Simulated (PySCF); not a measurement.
## Two runs on H$_{2}$

System: H$_{2}$.
Method of the first run: RKS PBE-D4/def2-TZVPP, density fitting (PySCF 2.14.0).

The geometry comes from this level: PBE0-D4/def2-TZVP. Text and figures count atoms from 1; the logs count them from 0 in places.

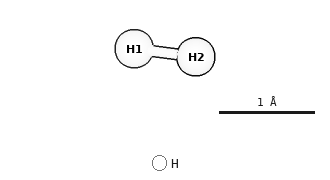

Fig. 1: The structure (ball-and-stick view, seen at a tilt; atoms are numbered from 1 in the order of the input). Bond lengths as drawn: H–H 0.75 Å.

Input, the first run:
```python
import json, numpy as np
from pyscf import gto, scf, dft, mp, cc
EV, BOHR = 27.211386245988, 0.529177210903
mol = gto.M(atom="""
H 1.326519 -1.856774 0.218380
H 0.914705 -2.005152 -0.385752
""", basis="def2-tzvpp", charge=0, spin=0, max_memory=8670, verbose=0)
def mean_field(mol, dm=None):
    mf = dft.RKS(mol, xc="pbe").density_fit()
    mf.conv_tol = 1e-9; mf.grids.level = 4
    mf.kernel(dm0=dm)
    if not mf.converged: mf = mf.newton().run(mf.mo_coeff, mf.mo_occ)
    assert mf.converged
    return mf
def d4(mol):
    from pyscf.dispersion.dftd4 import DFTD4Dispersion
    real = gto.M(atom=[(mol.atom_pure_symbol(i), mol.atom_coord(i)) for i in range(2)], unit='B', charge=mol.charge, spin=None, basis='def2-svp', verbose=0)
    r = DFTD4Dispersion(real, xc="pbe", atm=True).get_dispersion(grad=True); return r["energy"], r["gradient"]
def energy_and_gradient(mol, dm=None):
    mf = mean_field(mol, dm); e, g = d4(mol)
    return mf, (mf.e_tot + e) * EV, (mf.nuc_grad_method().kernel()[:2] + g) * EV / BOHR
out = {}
mf = mean_field(mol); e = d4(mol)[0]
out.update(energy=(mf.e_tot + e) * EV, converged=True, dispersion=e * EV)
out['s2'] = mf.spin_square()[0]; out['nelec'] = mol.nelec
print(f"Total energy {out['energy']:.6f} eV, <S^2> {out['s2']:.4f}")
json.dump(out, open("out.json", "w"), default=float)
```

Launched with:
```bash
OMP_NUM_THREADS=4 python run.py
```

Hardware: 4 threads of Arm Neoverse V1, 23 GiB of memory available, shared host.

Output (the first run):
```
Total energy -31.737597 eV, <S^2> 0.0000
```

The input of the second run differs as follows (lines with − go, lines with + come):
```diff
-    mf = dft.RKS(mol, xc="pbe").density_fit()
+    mf = dft.RKS(mol, xc="pbe0").density_fit()
-    r = DFTD4Dispersion(real, xc="pbe", atm=True).get_dispersion(grad=True); return r["energy"], r["gradient"]
+    r = DFTD4Dispersion(real, xc="pbe0", atm=True).get_dispersion(grad=True); return r["energy"], r["gradient"]
```

What does this change do to the results?

The total energies belong to different models, so their difference says nothing on which is more stable or more accurate. The functional changes from PBE to PBE0.

Output (the second run):
```
Total energy -31.798204 eV, <S^2> 0.0000
```

The two runs side by side:

```tsv
quantity	the first run	the second run
outcome	converged	converged
total energy (hartree)	−1.166335	−1.168562
basis functions	28	28
wall time (shared host)	0.7 s	0.7 s
```
